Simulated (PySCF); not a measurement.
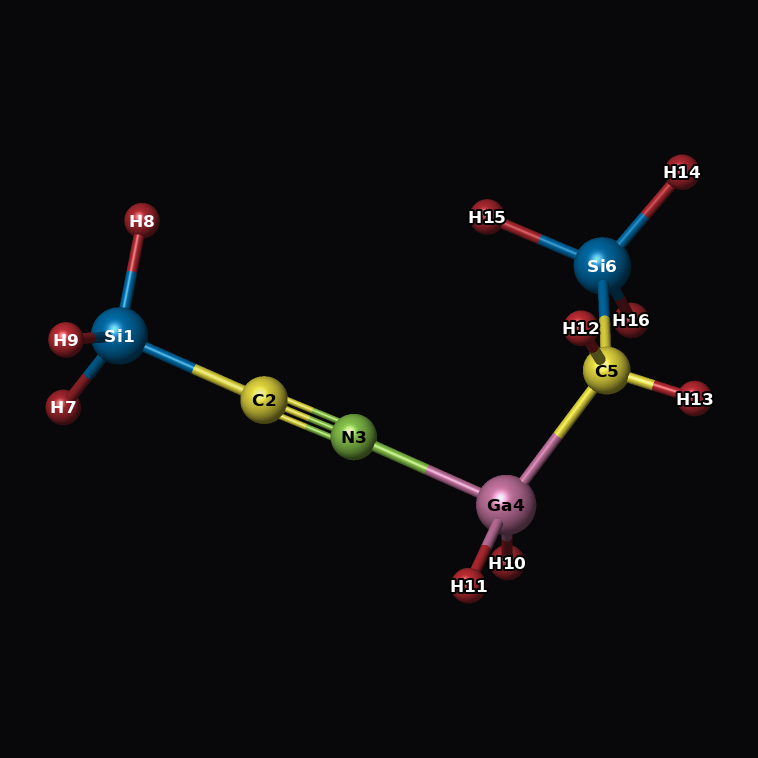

Computed geometry: GFN2-xTB optimisation. No frequency run is at hand to confirm it as a minimum. Method: B3LYP/pcJ-1 (pcSseg-1 on Ga) indirect spin-spin coupling, non-relativistic, gas phase (PySCF 2.14.0). Isotopes: 13C, 1H, 15N, 29Si.

Give the spin–spin coupling constants of these pairs, with the number of bonds between them: Si1/H7, Si1/C2, Si6/H15, N3/C5, Si6/H13, N3/H13.

```tsv
pair	bonds apart	J (Hz)
Si1, H7	1	−256.7
Si1, C2	1	−60.2
Si6, H15	1	−191.2
N3, C5	2	−1.5
Si6, H13	2	7.2
N3, H13	3	−3.4
```

The geometry is semi-empirical. Around Ga, Si such bond lengths and angles can be off by a tenth of an ångström or more and by several degrees, and values that hang on the shape move with them.

Cost: the PySCF run behind this (16 atoms in its input) took 2.8 min (wall time) on one thread of Arm Neoverse V1, with a peak memory of 1.2 GiB. The host was shared, so the time is rough.
